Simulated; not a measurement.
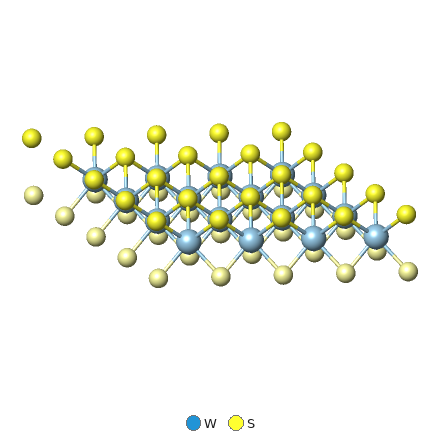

The system is S on a two-dimensional sheet of WS₂ of the 1H type (12 atoms of substrate and one adsorbate in a 2 × 2 cell); the picture shows it without the atoms that are moved over the map. S is moved over the surface cell; relaxed at each place: the height of the adsorbate's atoms; substrate rigid; the origin of the map has the adsorbate above S5. Places are given modulo a cell vector. The map is drawn in real space over the plane of the surface. The grid has 6 × 6 points; 10 points were computed and 26 follow by symmetry. Places are given in fractions of the 1 × 1 surface cell. Energies: eV, counted from the lowest grid point. Energies and slopes of some neighbouring points disagree (a jump in structure or state, or too coarse a mesh). The magnetic moment jumps between some neighbouring points. Level of theory: DFT PBE+D3(BJ), scalar-relativistic, plane waves, PAW. Settings: cutoff 420 eV, k-mesh 6×6×1, gaussian smearing 0.05 eV, spin-polarised.

Range: position of S13 along the first surface vector from 0.000 to 0.833; position of S13 along the second surface vector from 0.000 to 0.833.

**What landscape does the calculation give?**

The lowest grid point is at the top site over a surface S atom, (0/6, 0/6) of the cell vectors. The highest grid point, a threefold hollow, (2/6, 4/6) of the cell vectors, lies 1.87 eV above the lowest. At the lowest point the adsorbate has 1 S at 1.94 Å as nearest neighbours, at the highest 3 S at 2.71 Å. Its relaxed height above the top atom is 1.94 Å at the lowest and 2.01 Å at the highest point.

| second ↓, first → | 0/6 | 1/6 | 2/6 | 3/6 | 4/6 | 5/6 |
| --- | --- | --- | --- | --- | --- | --- |
| 5/6 | 0.18 | 0.56 | 1.48 | 1.48 | 0.56 | 0.18 |
| 4/6 | 0.85 | 1.48 | 1.87 | 1.48 | 0.85 | 0.65 |
| 3/6 | 1.53 | 1.48 | 1.48 | 1.53 | 1.71 | 1.71 |
| 2/6 | 0.85 | 0.56 | 0.85 | 1.71 | 1.78 | 1.71 |
| 1/6 | 0.18 | 0.18 | 0.65 | 1.71 | 1.71 | 0.65 |
| 0/6 | 0.00 | 0.18 | 0.85 | 1.53 | 0.85 | 0.18 |

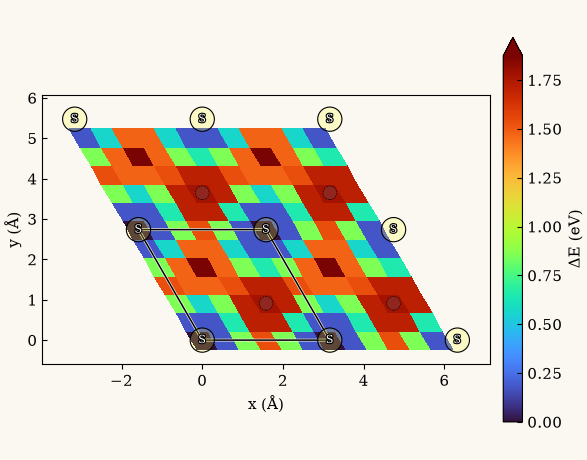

Drawn: one coloured cell a grid point, labelled circles for the atoms of the top layer and small ones for the second layer, the outline of one cell of the 2 × 2 shown, one colour for all values above the top of the scale.

The whole map (10 points run) took 77 min on 4 threads of Arm Neoverse N1 (shared host).

PAW datasets: the set soft_1.
